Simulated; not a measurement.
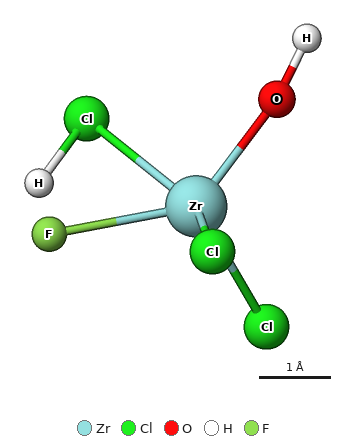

The starting structure (ball-and-stick view, seen at a tilt). Sticks mark near contacts.

# Molecular dynamics, with input and output: ZrH$_{2}$Cl$_{3}$OF (part 1 of 3)

ZrH$_{2}$Cl$_{3}$OF, computed with RKS B3LYP-D4/def2-SVP.

It belongs to a series of runs on one base structure; here: dynamics from the highest image of the converged band.

Input:
```yaml
crystal:
  periodic: [false, false, false]
  atoms:
    - { symbol: Zr, position_ang: [-0.409238, -0.10241, -0.150439] }
    - { symbol: Cl, position_ang: [0.049949, 0.528962, 2.4562] }
    - { symbol: O, position_ang: [1.441664, -0.449309, -0.313397] }
    - { symbol: H, position_ang: [2.374409, -0.654828, -0.207418] }
    - { symbol: Cl, position_ang: [-0.831069, 2.014898, -1.063414] }
    - { symbol: Cl, position_ang: [-1.282564, -1.678346, -1.672437] }
    - { symbol: F, position_ang: [-1.966713, -0.543643, 1.201091] }
    - { symbol: H, position_ang: [-1.272837, -0.067424, 2.096513] }
basis:
  gaussian: { orbitals: def2-SVP }
hamiltonian:
  xc: b3lyp
  dispersion: d4
md:
  timestep: 0.5
  n_steps: 200
  ensemble: nve
  temperature: 100.0
  initial_velocities: maxwell_boltzmann
  seed: 6539
```

Machine: 4 threads of Arm Neoverse V2, 24 GiB of memory available, shared host.

Run as:
```bash
dft run input.yaml --threads 4 --pin off --max-ram 5120MiB --backend cpu --events-out ev --progress --plain --runs-dir out
```

What the program printed:
```
Engine: dft, aarch64-unknown-linux-gnu
Functional definition: B3LYP
  parameter a0 = 0.2
  parameter ax = 0.72
  parameter ac = 0.81
  exchange = (1 - a0 - ax)*slater_x + ax*b88_x + a0*exact_x
  correlation = (1 - ac)*vwn_rpa_c + ac*lyp_c
1253 factors; integrals over basis functions are off by at most 3.3e-4 eV
mean field evaluation 1: about -43632.0242 eV, gradient 6.5e1 eV
mean field evaluation 2: about -43559.6012 eV, gradient 2.0e2 eV
mean field evaluation 4: about -43639.1362 eV, gradient 1.5e1 eV
mean field evaluation 8: about -43639.5841 eV, gradient 5.2e-1 eV
mean field evaluation 16: about -43639.5847 eV, gradient 9.3e-5 eV
mean field -43639.58474342 eV, -1603.7251593478 hartree, gradient 2.1e-5 eV, S^2 0.000000; 0 other end points of the search recorded, 0 dependent functions left out
the calculation of the forces begins
reference -43639.58509285 eV, -1603.7251721890 hartree; 41, 41 occupied and 82, 82 virtual orbitals, 1253 factors
md step     0: t =     0.00 fs  T =   100.0 K  F+E_penalty+E_count = -43640.01209411 eV  E_kin = 0.077556 eV  conserved = -43639.93453812 eV  (30 SCF iters)
these checks for a lower state are left out or cut short: starts, cluster_reference, orbital_swaps, neighbouring_geometries, increment
1253 factors; integrals over basis functions are off by at most 3.3e-4 eV
mean field -43639.58375517 eV, -1603.7251230301 hartree, gradient 1.4e-5 eV, S^2 0.000000; 0 other end points of the search recorded, 0 dependent functions left out
the calculation of the forces begins
reference -43639.58410454 eV, -1603.7251358692 hartree; 41, 41 occupied and 82, 82 virtual orbitals, 1253 factors
md step     1: t =     0.50 fs  T =    98.8 K  F+E_penalty+E_count = -43640.01108966 eV  E_kin = 0.076587 eV  conserved = -43639.93450228 eV  (34 SCF iters, 3 dispersion substeps)
[... from here on the SCF iterations and repeated set-up lines of each step are left out, up to the last step ...]
md step     2: t =     1.00 fs  T =    95.6 K  F+E_penalty+E_count = -43640.00858834 eV  E_kin = 0.074168 eV  conserved = -43639.93442080 eV  (26 SCF iters, 3 dispersion substeps)
md step     3: t =     1.50 fs  T =    92.2 K  F+E_penalty+E_count = -43640.00582015 eV  E_kin = 0.071481 eV  conserved = -43639.93433882 eV  (26 SCF iters, 3 dispersion substeps)
md step     4: t =     2.00 fs  T =    89.9 K  F+E_penalty+E_count = -43640.00402087 eV  E_kin = 0.069715 eV  conserved = -43639.93430580 eV  (26 SCF iters, 3 dispersion substeps)
md step     5: t =     2.50 fs  T =    89.4 K  F+E_penalty+E_count = -43640.00368884 eV  E_kin = 0.069347 eV  conserved = -43639.93434147 eV  (26 SCF iters, 3 dispersion substeps)
md step     6: t =     3.00 fs  T =    90.1 K  F+E_penalty+E_count = -43640.00428996 eV  E_kin = 0.069869 eV  conserved = -43639.93442122 eV  (26 SCF iters, 3 dispersion substeps)
md step     7: t =     3.50 fs  T =    90.4 K  F+E_penalty+E_count = -43640.00462395 eV  E_kin = 0.070129 eV  conserved = -43639.93449461 eV  (26 SCF iters, 3 dispersion substeps)
md step     8: t =     4.00 fs  T =    89.0 K  F+E_penalty+E_count = -43640.00358327 eV  E_kin = 0.069064 eV  conserved = -43639.93451976 eV  (26 SCF iters, 3 dispersion substeps)
md step     9: t =     4.50 fs  T =    85.5 K  F+E_penalty+E_count = -43640.00079373 eV  E_kin = 0.066307 eV  conserved = -43639.93448630 eV  (26 SCF iters, 3 dispersion substeps)
md step    10: t =     5.00 fs  T =    80.4 K  F+E_penalty+E_count = -43639.99678408 eV  E_kin = 0.062369 eV  conserved = -43639.93441483 eV  (26 SCF iters, 3 dispersion substeps)
md step    11: t =     5.50 fs  T =    75.2 K  F+E_penalty+E_count = -43639.99267696 eV  E_kin = 0.058336 eV  conserved = -43639.93434094 eV  (26 SCF iters, 3 dispersion substeps)
md step    12: t =     6.00 fs  T =    71.4 K  F+E_penalty+E_count = -43639.98963655 eV  E_kin = 0.055339 eV  conserved = -43639.93429733 eV  (26 SCF iters, 3 dispersion substeps)
md step    13: t =     6.50 fs  T =    69.7 K  F+E_penalty+E_count = -43639.98835159 eV  E_kin = 0.054050 eV  conserved = -43639.93430178 eV  (26 SCF iters, 3 dispersion substeps)
md step    14: t =     7.00 fs  T =    70.1 K  F+E_penalty+E_count = -43639.98875137 eV  E_kin = 0.054400 eV  conserved = -43639.93435177 eV  (26 SCF iters, 3 dispersion substeps)
md step    15: t =     7.50 fs  T =    71.7 K  F+E_penalty+E_count = -43639.99004416 eV  E_kin = 0.055618 eV  conserved = -43639.93442599 eV  (26 SCF iters, 3 dispersion substeps)
md step    16: t =     8.00 fs  T =    72.9 K  F+E_penalty+E_count = -43639.99106304 eV  E_kin = 0.056573 eV  conserved = -43639.93448974 eV  (26 SCF iters, 3 dispersion substeps)
md step    17: t =     8.50 fs  T =    72.6 K  F+E_penalty+E_count = -43639.99080997 eV  E_kin = 0.056301 eV  conserved = -43639.93450920 eV  (26 SCF iters, 3 dispersion substeps)
md step    18: t =     9.00 fs  T =    70.3 K  F+E_penalty+E_count = -43639.98897684 eV  E_kin = 0.054507 eV  conserved = -43639.93447023 eV  (26 SCF iters, 3 dispersion substeps)
md step    19: t =     9.50 fs  T =    66.8 K  F+E_penalty+E_count = -43639.98616074 eV  E_kin = 0.051771 eV  conserved = -43639.93439005 eV  (27 SCF iters, 3 dispersion substeps)
md step    20: t =    10.00 fs  T =    63.5 K  F+E_penalty+E_count = -43639.98358361 eV  E_kin = 0.049269 eV  conserved = -43639.93431425 eV  (27 SCF iters, 3 dispersion substeps)
md step    21: t =    10.50 fs  T =    62.0 K  F+E_penalty+E_count = -43639.98239278 eV  E_kin = 0.048102 eV  conserved = -43639.93429063 eV  (27 SCF iters, 3 dispersion substeps)
md step    22: t =    11.00 fs  T =    62.7 K  F+E_penalty+E_count = -43639.98294752 eV  E_kin = 0.048613 eV  conserved = -43639.93433475 eV  (31 SCF iters, 3 dispersion substeps)
md step    23: t =    11.50 fs  T =    64.7 K  F+E_penalty+E_count = -43639.98458228 eV  E_kin = 0.050163 eV  conserved = -43639.93441923 eV  (26 SCF iters, 3 dispersion substeps)
md step    24: t =    12.00 fs  T =    66.4 K  F+E_penalty+E_count = -43639.98601516 eV  E_kin = 0.051521 eV  conserved = -43639.93449390 eV  (26 SCF iters, 3 dispersion substeps)
md step    25: t =    12.50 fs  T =    66.5 K  F+E_penalty+E_count = -43639.98610821 eV  E_kin = 0.051590 eV  conserved = -43639.93451842 eV  (26 SCF iters, 3 dispersion substeps)
md step    26: t =    13.00 fs  T =    64.5 K  F+E_penalty+E_count = -43639.98448159 eV  E_kin = 0.049997 eV  conserved = -43639.93448484 eV  (26 SCF iters, 3 dispersion substeps)
md step    27: t =    13.50 fs  T =    60.9 K  F+E_penalty+E_count = -43639.98165183 eV  E_kin = 0.047237 eV  conserved = -43639.93441467 eV  (26 SCF iters, 3 dispersion substeps)
md step    28: t =    14.00 fs  T =    57.2 K  F+E_penalty+E_count = -43639.97871075 eV  E_kin = 0.044368 eV  conserved = -43639.93434301 eV  (27 SCF iters, 3 dispersion substeps)
md step    29: t =    14.50 fs  T =    54.8 K  F+E_penalty+E_count = -43639.97678070 eV  E_kin = 0.042479 eV  conserved = -43639.93430147 eV  (27 SCF iters, 3 dispersion substeps)
md step    30: t =    15.00 fs  T =    54.4 K  F+E_penalty+E_count = -43639.97651563 eV  E_kin = 0.042209 eV  conserved = -43639.93430673 eV  (27 SCF iters, 3 dispersion substeps)
md step    31: t =    15.50 fs  T =    56.1 K  F+E_penalty+E_count = -43639.97783505 eV  E_kin = 0.043479 eV  conserved = -43639.93435583 eV  (27 SCF iters, 3 dispersion substeps)
md step    32: t =    16.00 fs  T =    58.7 K  F+E_penalty+E_count = -43639.97997244 eV  E_kin = 0.045545 eV  conserved = -43639.93442701 eV  (27 SCF iters, 3 dispersion substeps)
md step    33: t =    16.50 fs  T =    61.0 K  F+E_penalty+E_count = -43639.98182272 eV  E_kin = 0.047336 eV  conserved = -43639.93448649 eV  (27 SCF iters, 3 dispersion substeps)
md step    34: t =    17.00 fs  T =    61.9 K  F+E_penalty+E_count = -43639.98247422 eV  E_kin = 0.047972 eV  conserved = -43639.93450193 eV  (27 SCF iters, 3 dispersion substeps)
md step    35: t =    17.50 fs  T =    60.9 K  F+E_penalty+E_count = -43639.98170620 eV  E_kin = 0.047246 eV  conserved = -43639.93446028 eV  (27 SCF iters, 3 dispersion substeps)
md step    36: t =    18.00 fs  T =    59.0 K  F+E_penalty+E_count = -43639.98017684 eV  E_kin = 0.045796 eV  conserved = -43639.93438059 eV  (26 SCF iters, 3 dispersion substeps)
md step    37: t =    18.50 fs  T =    57.8 K  F+E_penalty+E_count = -43639.97911695 eV  E_kin = 0.044808 eV  conserved = -43639.93430893 eV  (26 SCF iters, 3 dispersion substeps)
md step    38: t =    19.00 fs  T =    58.5 K  F+E_penalty+E_count = -43639.97962321 eV  E_kin = 0.045332 eV  conserved = -43639.93429126 eV  (25 SCF iters, 3 dispersion substeps)
md step    39: t =    19.50 fs  T =    61.4 K  F+E_penalty+E_count = -43639.98196337 eV  E_kin = 0.047622 eV  conserved = -43639.93434134 eV  (26 SCF iters, 3 dispersion substeps)
md step    40: t =    20.00 fs  T =    65.7 K  F+E_penalty+E_count = -43639.98536956 eV  E_kin = 0.050939 eV  conserved = -43639.93443013 eV  (26 SCF iters, 3 dispersion substeps)
md step    41: t =    20.50 fs  T =    69.6 K  F+E_penalty+E_count = -43639.98847389 eV  E_kin = 0.053967 eV  conserved = -43639.93450679 eV  (26 SCF iters, 3 dispersion substeps)
md step    42: t =    21.00 fs  T =    71.6 K  F+E_penalty+E_count = -43639.99008037 eV  E_kin = 0.055548 eV  conserved = -43639.93453209 eV  (26 SCF iters, 3 dispersion substeps)
md step    43: t =    21.50 fs  T =    71.3 K  F+E_penalty+E_count = -43639.98977344 eV  E_kin = 0.055275 eV  conserved = -43639.93449878 eV  (26 SCF iters, 3 dispersion substeps)
md step    44: t =    22.00 fs  T =    69.1 K  F+E_penalty+E_count = -43639.98804784 eV  E_kin = 0.053619 eV  conserved = -43639.93442837 eV  (26 SCF iters, 3 dispersion substeps)
md step    45: t =    22.50 fs  T =    66.6 K  F+E_penalty+E_count = -43639.98598358 eV  E_kin = 0.051627 eV  conserved = -43639.93435621 eV  (26 SCF iters, 3 dispersion substeps)
md step    46: t =    23.00 fs  T =    65.0 K  F+E_penalty+E_count = -43639.98470084 eV  E_kin = 0.050387 eV  conserved = -43639.93431362 eV  (31 SCF iters, 3 dispersion substeps)
md step    47: t =    23.50 fs  T =    65.2 K  F+E_penalty+E_count = -43639.98486533 eV  E_kin = 0.050548 eV  conserved = -43639.93431698 eV  (26 SCF iters, 3 dispersion substeps)
md step    48: t =    24.00 fs  T =    67.1 K  F+E_penalty+E_count = -43639.98642703 eV  E_kin = 0.052064 eV  conserved = -43639.93436303 eV  (26 SCF iters, 3 dispersion substeps)
md step    49: t =    24.50 fs  T =    69.9 K  F+E_penalty+E_count = -43639.98867253 eV  E_kin = 0.054243 eV  conserved = -43639.93442985 eV  (26 SCF iters, 3 dispersion substeps)
md step    50: t =    25.00 fs  T =    72.3 K  F+E_penalty+E_count = -43639.99057395 eV  E_kin = 0.056090 eV  conserved = -43639.93448376 eV  (27 SCF iters, 3 dispersion substeps)
md step    51: t =    25.50 fs  T =    73.3 K  F+E_penalty+E_count = -43639.99131742 eV  E_kin = 0.056825 eV  conserved = -43639.93449291 eV  (27 SCF iters, 3 dispersion substeps)
md step    52: t =    26.00 fs  T =    72.6 K  F+E_penalty+E_count = -43639.99078994 eV  E_kin = 0.056344 eV  conserved = -43639.93444552 eV  (27 SCF iters, 3 dispersion substeps)
md step    53: t =    26.50 fs  T =    71.4 K  F+E_penalty+E_count = -43639.98974749 eV  E_kin = 0.055385 eV  conserved = -43639.93436204 eV  (27 SCF iters, 3 dispersion substeps)
md step    54: t =    27.00 fs  T =    71.2 K  F+E_penalty+E_count = -43639.98948587 eV  E_kin = 0.055196 eV  conserved = -43639.93428981 eV  (27 SCF iters, 3 dispersion substeps)
md step    55: t =    27.50 fs  T =    73.3 K  F+E_penalty+E_count = -43639.99111626 eV  E_kin = 0.056842 eV  conserved = -43639.93427453 eV  (27 SCF iters, 3 dispersion substeps)
md step    56: t =    28.00 fs  T =    78.1 K  F+E_penalty+E_count = -43639.99487113 eV  E_kin = 0.060542 eV  conserved = -43639.93432924 eV  (27 SCF iters, 3 dispersion substeps)
md step    57: t =    28.50 fs  T =    84.4 K  F+E_penalty+E_count = -43639.99991307 eV  E_kin = 0.065490 eV  conserved = -43639.93442354 eV  (27 SCF iters, 3 dispersion substeps)
md step    58: t =    29.00 fs  T =    90.6 K  F+E_penalty+E_count = -43640.00479296 eV  E_kin = 0.070287 eV  conserved = -43639.93450570 eV  (27 SCF iters, 3 dispersion substeps)
md step    59: t =    29.50 fs  T =    95.0 K  F+E_penalty+E_count = -43640.00823713 eV  E_kin = 0.073701 eV  conserved = -43639.93453624 eV  (27 SCF iters, 3 dispersion substeps)
md step    60: t =    30.00 fs  T =    97.0 K  F+E_penalty+E_count = -43640.00976085 eV  E_kin = 0.075253 eV  conserved = -43639.93450766 eV  (27 SCF iters, 3 dispersion substeps)
md step    61: t =    30.50 fs  T =    97.2 K  F+E_penalty+E_count = -43640.00979980 eV  E_kin = 0.075358 eV  conserved = -43639.93444146 eV  (27 SCF iters, 3 dispersion substeps)
md step    62: t =    31.00 fs  T =    96.7 K  F+E_penalty+E_count = -43640.00938825 eV  E_kin = 0.075016 eV  conserved = -43639.93437198 eV  (27 SCF iters, 3 dispersion substeps)
md step    63: t =    31.50 fs  T =    97.1 K  F+E_penalty+E_count = -43640.00962492 eV  E_kin = 0.075295 eV  conserved = -43639.93432959 eV  (27 SCF iters, 3 dispersion substeps)
md step    64: t =    32.00 fs  T =    99.1 K  F+E_penalty+E_count = -43640.01118999 eV  E_kin = 0.076860 eV  conserved = -43639.93433008 eV  (27 SCF iters, 3 dispersion substeps)
md step    65: t =    32.50 fs  T =   102.8 K  F+E_penalty+E_count = -43640.01409101 eV  E_kin = 0.079721 eV  conserved = -43639.93437030 eV  (27 SCF iters, 3 dispersion substeps)
md step    66: t =    33.00 fs  T =   107.4 K  F+E_penalty+E_count = -43640.01771174 eV  E_kin = 0.083282 eV  conserved = -43639.93442936 eV  (26 SCF iters, 3 dispersion substeps)
md step    67: t =    33.50 fs  T =   111.8 K  F+E_penalty+E_count = -43640.02114447 eV  E_kin = 0.086669 eV  conserved = -43639.93447563 eV  (26 SCF iters, 3 dispersion substeps)
md step    68: t =    34.00 fs  T =   115.0 K  F+E_penalty+E_count = -43640.02368791 eV  E_kin = 0.089208 eV  conserved = -43639.93447973 eV  (26 SCF iters, 3 dispersion substeps)
md step    69: t =    34.50 fs  T =   117.2 K  F+E_penalty+E_count = -43640.02529404 eV  E_kin = 0.090861 eV  conserved = -43639.93443325 eV  (27 SCF iters, 3 dispersion substeps)
md step    70: t =    35.00 fs  T =   119.1 K  F+E_penalty+E_count = -43640.02669083 eV  E_kin = 0.092333 eV  conserved = -43639.93435803 eV  (30 SCF iters, 3 dispersion substeps)
md step    71: t =    35.50 fs  T =   122.1 K  F+E_penalty+E_count = -43640.02902597 eV  E_kin = 0.094725 eV  conserved = -43639.93430138 eV  (26 SCF iters, 3 dispersion substeps)
md step    72: t =    36.00 fs  T =   127.5 K  F+E_penalty+E_count = -43640.03315125 eV  E_kin = 0.098846 eV  conserved = -43639.93430548 eV  (26 SCF iters, 3 dispersion substeps)
md step    73: t =    36.50 fs  T =   134.9 K  F+E_penalty+E_count = -43640.03899102 eV  E_kin = 0.104615 eV  conserved = -43639.93437640 eV  (27 SCF iters, 3 dispersion substeps)
md step    74: t =    37.00 fs  T =   143.1 K  F+E_penalty+E_count = -43640.04545386 eV  E_kin = 0.110976 eV  conserved = -43639.93447797 eV  (27 SCF iters, 3 dispersion substeps)
md step    75: t =    37.50 fs  T =   150.1 K  F+E_penalty+E_count = -43640.05098197 eV  E_kin = 0.116426 eV  conserved = -43639.93455574 eV  (27 SCF iters, 3 dispersion substeps)
md step    76: t =    38.00 fs  T =   154.5 K  F+E_penalty+E_count = -43640.05437694 eV  E_kin = 0.119805 eV  conserved = -43639.93457201 eV  (27 SCF iters, 3 dispersion substeps)
md step    77: t =    38.50 fs  T =   155.8 K  F+E_penalty+E_count = -43640.05538376 eV  E_kin = 0.120860 eV  conserved = -43639.93452404 eV  (27 SCF iters, 3 dispersion substeps)
md step    78: t =    39.00 fs  T =   155.1 K  F+E_penalty+E_count = -43640.05474671 eV  E_kin = 0.120308 eV  conserved = -43639.93443867 eV  (27 SCF iters, 3 dispersion substeps)
md step    79: t =    39.50 fs  T =   154.0 K  F+E_penalty+E_count = -43640.05380061 eV  E_kin = 0.119446 eV  conserved = -43639.93435489 eV  (27 SCF iters, 3 dispersion substeps)
md step    80: t =    40.00 fs  T =   154.2 K  F+E_penalty+E_count = -43640.05386313 eV  E_kin = 0.119557 eV  conserved = -43639.93430570 eV  (27 SCF iters, 3 dispersion substeps)
md step    81: t =    40.50 fs  T =   156.5 K  F+E_penalty+E_count = -43640.05570833 eV  E_kin = 0.121400 eV  conserved = -43639.93430788 eV  (26 SCF iters, 3 dispersion substeps)
md step    82: t =    41.00 fs  T =   161.1 K  F+E_penalty+E_count = -43640.05930185 eV  E_kin = 0.124945 eV  conserved = -43639.93435670 eV  (26 SCF iters, 3 dispersion substeps)
md step    83: t =    41.50 fs  T =   166.9 K  F+E_penalty+E_count = -43640.06387492 eV  E_kin = 0.129447 eV  conserved = -43639.93442813 eV  (26 SCF iters, 3 dispersion substeps)
md step    84: t =    42.00 fs  T =   172.5 K  F+E_penalty+E_count = -43640.06830608 eV  E_kin = 0.133819 eV  conserved = -43639.93448688 eV  (26 SCF iters, 3 dispersion substeps)
md step    85: t =    42.50 fs  T =   176.9 K  F+E_penalty+E_count = -43640.07167555 eV  E_kin = 0.137174 eV  conserved = -43639.93450153 eV  (33 SCF iters, 3 dispersion substeps)
md step    86: t =    43.00 fs  T =   179.6 K  F+E_penalty+E_count = -43640.07374812 eV  E_kin = 0.139285 eV  conserved = -43639.93446334 eV  (33 SCF iters, 3 dispersion substeps)
md step    87: t =    43.50 fs  T =   181.4 K  F+E_penalty+E_count = -43640.07509983 eV  E_kin = 0.140703 eV  conserved = -43639.93439654 eV  (33 SCF iters, 3 dispersion substeps)
md step    88: t =    44.00 fs  T =   183.6 K  F+E_penalty+E_count = -43640.07673891 eV  E_kin = 0.142390 eV  conserved = -43639.93434858 eV  (33 SCF iters, 3 dispersion substeps)
md step    89: t =    44.50 fs  T =   187.0 K  F+E_penalty+E_count = -43640.07938744 eV  E_kin = 0.145028 eV  conserved = -43639.93435897 eV  (33 SCF iters, 3 dispersion substeps)
md step    90: t =    45.00 fs  T =   191.4 K  F+E_penalty+E_count = -43640.08289473 eV  E_kin = 0.148466 eV  conserved = -43639.93442836 eV  (33 SCF iters, 3 dispersion substeps)
md step    91: t =    45.50 fs  T =   195.6 K  F+E_penalty+E_count = -43640.08623157 eV  E_kin = 0.151716 eV  conserved = -43639.93451548 eV  (30 SCF iters, 3 dispersion substeps)
md step    92: t =    46.00 fs  T =   198.0 K  F+E_penalty+E_count = -43640.08810429 eV  E_kin = 0.153538 eV  conserved = -43639.93456661 eV  (33 SCF iters, 3 dispersion substeps)
md step    93: t =    46.50 fs  T =   197.6 K  F+E_penalty+E_count = -43640.08776623 eV  E_kin = 0.153216 eV  conserved = -43639.93455022 eV  (33 SCF iters, 3 dispersion substeps)
md step    94: t =    47.00 fs  T =   194.7 K  F+E_penalty+E_count = -43640.08550285 eV  E_kin = 0.151030 eV  conserved = -43639.93447268 eV  (33 SCF iters, 3 dispersion substeps)
md step    95: t =    47.50 fs  T =   191.0 K  F+E_penalty+E_count = -43640.08253980 eV  E_kin = 0.148169 eV  conserved = -43639.93437037 eV  (26 SCF iters, 3 dispersion substeps)
md step    96: t =    48.00 fs  T =   188.5 K  F+E_penalty+E_count = -43640.08048647 eV  E_kin = 0.146198 eV  conserved = -43639.93428862 eV  (26 SCF iters, 3 dispersion substeps)
md step    97: t =    48.50 fs  T =   188.7 K  F+E_penalty+E_count = -43640.08062957 eV  E_kin = 0.146367 eV  conserved = -43639.93426207 eV  (26 SCF iters, 3 dispersion substeps)
md step    98: t =    49.00 fs  T =   192.2 K  F+E_penalty+E_count = -43640.08338697 eV  E_kin = 0.149084 eV  conserved = -43639.93430251 eV  (26 SCF iters, 3 dispersion substeps)
md step    99: t =    49.50 fs  T =   198.2 K  F+E_penalty+E_count = -43640.08812099 eV  E_kin = 0.153726 eV  conserved = -43639.93439525 eV  (26 SCF iters, 3 dispersion substeps)
md step   100: t =    50.00 fs  T =   204.8 K  F+E_penalty+E_count = -43640.09337197 eV  E_kin = 0.158868 eV  conserved = -43639.93450355 eV  (26 SCF iters, 3 dispersion substeps)
md step   101: t =    50.50 fs  T =   210.0 K  F+E_penalty+E_count = -43640.09743935 eV  E_kin = 0.162858 eV  conserved = -43639.93458122 eV  (33 SCF iters, 3 dispersion substeps)
md step   102: t =    51.00 fs  T =   212.1 K  F+E_penalty+E_count = -43640.09910601 eV  E_kin = 0.164514 eV  conserved = -43639.93459156 eV  (33 SCF iters, 3 dispersion substeps)
```

Run time: the B3LYP-D4/def2-SVP dynamics run behind this (8 atoms in its input) needed 7.2 min of wall time on 4 threads of Arm Neoverse V2. The machine was shared, and the program was a development build.
